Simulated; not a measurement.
# States layer by layer in OH/Fe(110)

The density of states of OH/Fe(110), projected onto the atoms of each layer (LDA, 7 × 7 k-points in the plane). Symbols along the top name the layers, the dashed line is the Fermi level. The brightest or darkest 1 % of values share one colour.

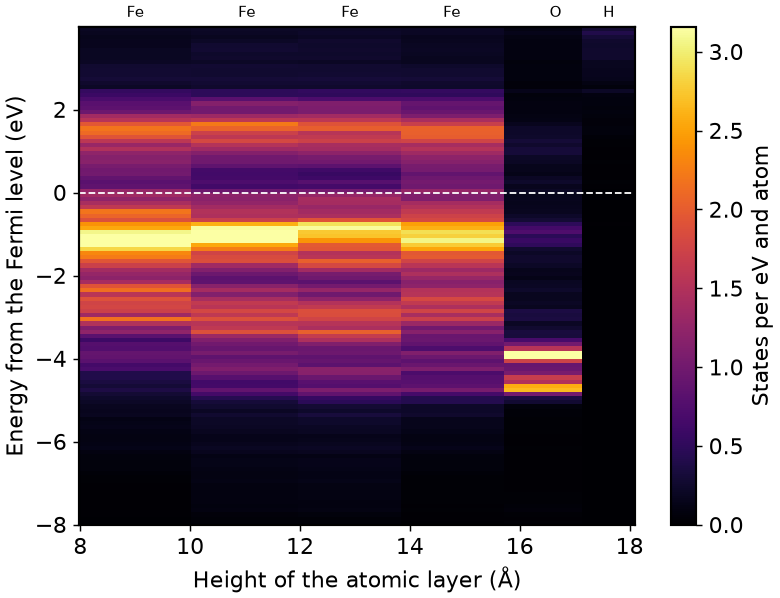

Within 1 eV of the Fermi level the Fe layers at 9.0 and 14.8 Å have the most states, 1.51 per eV and atom, and the H layer at 17.6 Å (one atom a cell, where full layers have four) the fewest, 0.01. There is one OH to 23.3 Å² of surface. OH sits on the upper face alone, on top of metal atoms; whether it would rather sit elsewhere isn't told here. The lower face is bare.

Values given without a source come from calculations.

The run (relaxation of atoms and DOS, LDA, spin-polarised, Fe16HO, 18 atoms, k-mesh 7×7×1, cutoff 420 eV) took 24 min on 4 threads of Arm Neoverse V1, shared host.
